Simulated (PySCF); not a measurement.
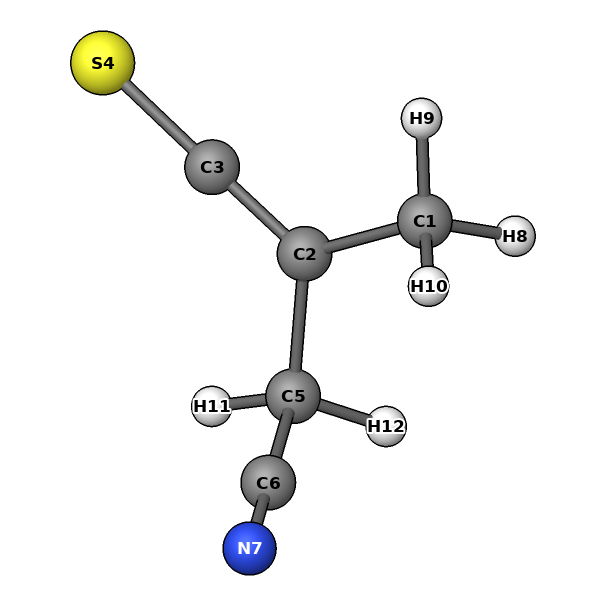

The questions are on isotropic NMR shieldings of the H atoms. Geometry: an end point of a reaction path computed with GFN2-xTB. Properties computed with GIAO PBE0/pcSseg-1 NMR shielding, non-relativistic, gas phase (PySCF 2.14.0).

Which H atom is the most shielded (lowest chemical shift)?

H8 (29.98 ppm).

Which H atom is the least shielded (highest chemical shift)?

H11 (28.56 ppm).

How wide is the range of H shifts?

1.42 ppm.

List the isotropic NMR shieldings of the H atoms.

| atom | σ (ppm) |
| --- | --- |
| H8 | 29.98 |
| H9 | 29.62 |
| H10 | 29.36 |
| H11 | 28.56 |
| H12 | 29.03 |

Time and hardware: the PBE0/pcSseg-1 NMR shielding run behind this (12 atoms in its input) needed 24 s (wall time) on one thread (processor not recorded).
